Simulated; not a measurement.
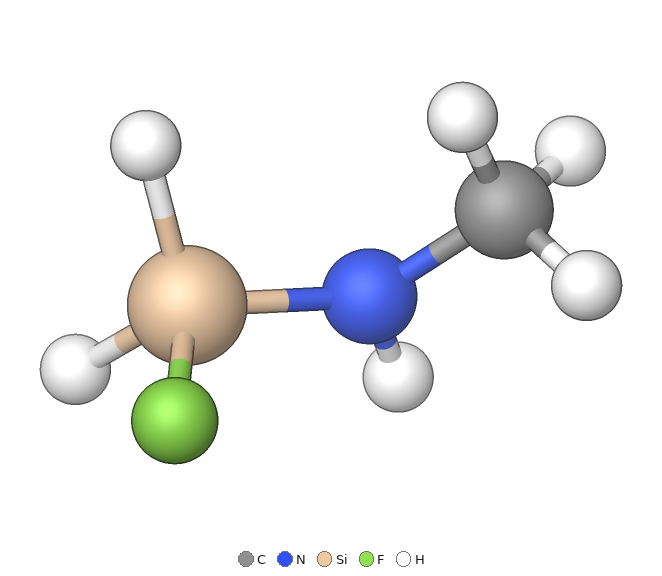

The computed structure is the end point of a PBE0-D4/def2-TZVP optimisation.

**Count the atoms of each element.**

CH₆FNSi, 10 atoms: 1 carbon, 6 hydrogen, 1 fluorine, 1 nitrogen and 1 silicon.

**Describe its rings.**

It has no ring.

**Give the symmetry (Schoenflies symbol).**

C1.

**Write the SMILES.**

CN[SiH2]F

The parts below concern this one geometry. Atoms keep their numbers from picture to picture.

## Dipole moment

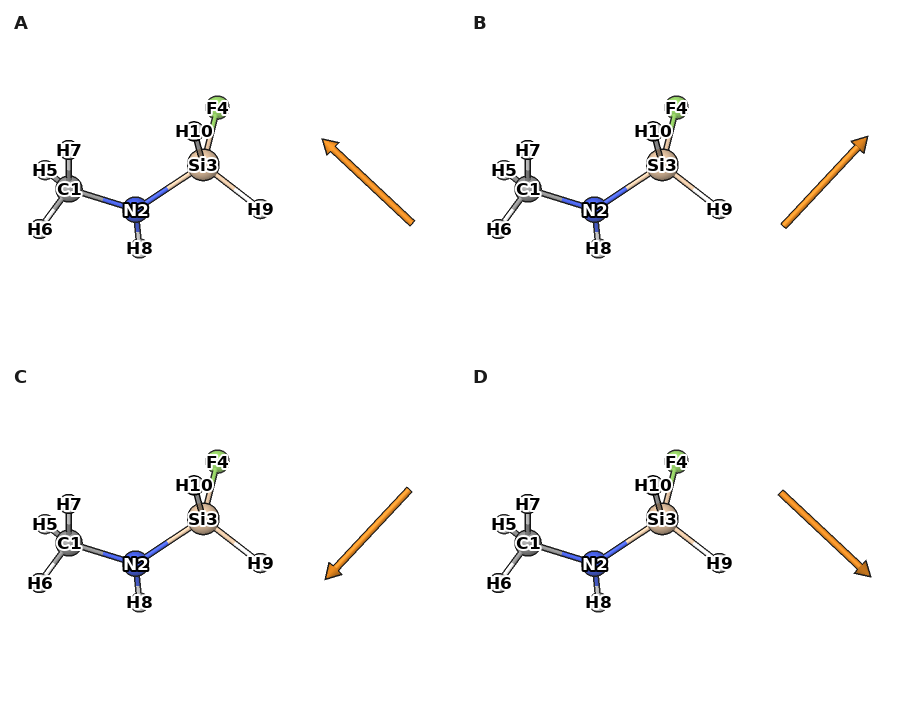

The same molecule four times, each with an arrow. Level of theory: RKS ωB97M-V/def2-TZVPP.

**Which arrow points along the dipole moment, from the negative to the positive end?**

C. The dipole moment is 2.11 D; it points from the side of F4 to the side of H6 (the outermost atoms at the two ends).

## Charges

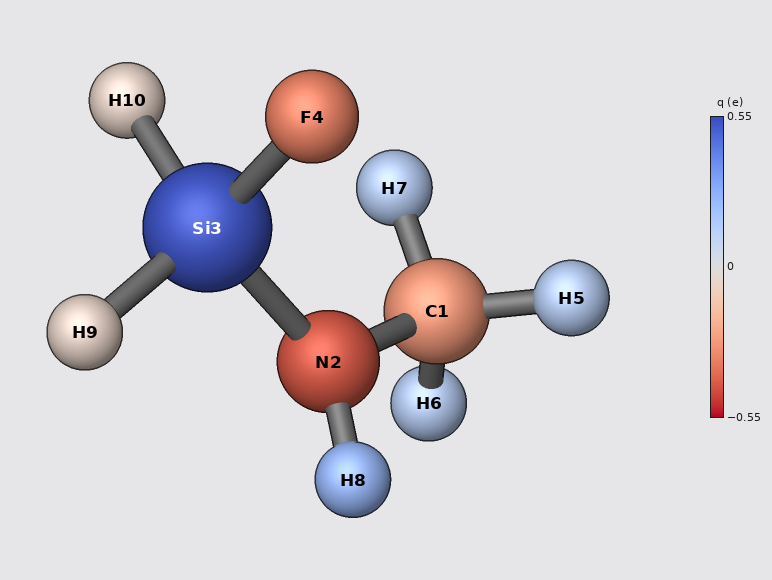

Atoms are coloured by their Mulliken charges. Level of theory: RKS PBE0-D4/def2-TZVP.

List the Mulliken charges.

| atom | value (e) |
| --- | --- |
| C1 | −0.27 |
| N2 | −0.42 |
| Si3 | 0.52 |
| F4 | −0.32 |
| H5 | 0.13 |
| H6 | 0.13 |
| H7 | 0.13 |
| H8 | 0.22 |
| H9 | −0.05 |
| H10 | −0.05 |

## Thermal motion

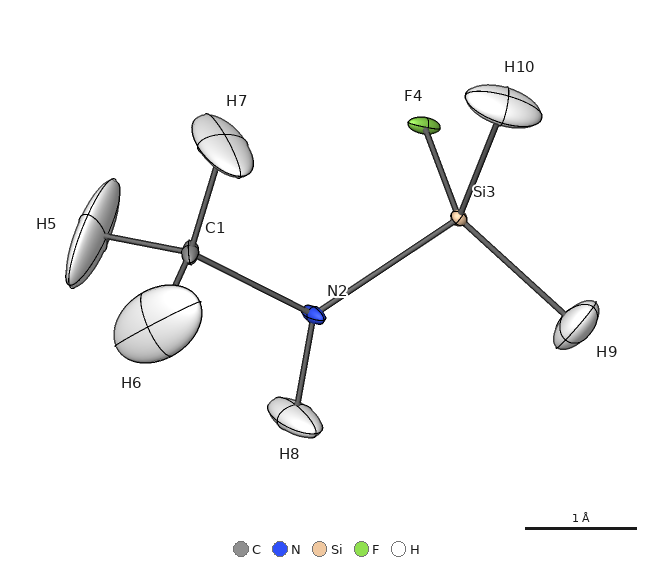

Displacement ellipsoids at the 50 % level, from the internal vibrations of the free molecule (harmonic, no overall translation or rotation; no half-axis is drawn under 0.075 Å). Vibrations computed with RKS PBE0-D4/def2-TZVP. Temperature: 298 K.

**Which atom moves most?**

H5, with U_eq = 0.0621 Å².

**Does H7 move more along its bond or across it?**

Across it: the root-mean-square amplitude is 0.079 Å along the bond and up to 0.377 Å across, since bending and torsion are softer than stretching.

List U_eq and the three principal root-mean-square amplitudes for each kind of atom.

```tsv
atom	U_eq (Å²)	rms amplitudes (Å)
C1	0.0059	0.026, 0.050, 0.120
N2	0.0046	0.034, 0.050, 0.101
Si3	0.0013	0.023, 0.029, 0.051
F4	0.0048	0.027, 0.039, 0.110
H5	0.0621	0.085, 0.212, 0.366
H6	0.0592	0.096, 0.204, 0.356
H7	0.0572	0.077, 0.153, 0.377
H8	0.0299	0.081, 0.117, 0.263
H9	0.0241	0.094, 0.151, 0.202
H10	0.0278	0.089, 0.141, 0.235
```

Mulliken values depend strongly on the basis set and can even reverse the polarity of a bond.

Wall-clock times with 10 atoms in the input: wB97M-V/def2-TZVPP single point, 13 s; PBE0-D4/def2-TZVP relaxation, 42 s; PBE0-D4/def2-TZVP vibrational analysis, 3.2 min. They ran on 2 threads of AMD EPYC 7R13. Launch command: `dft run in.yaml --threads 2 --pin off --events-out ev --progress --plain --max-ram 32768MiB --backend cpu`. The times give a sense of scale, and aren't a controlled comparison. The hosts were shared, and the program was a development build.
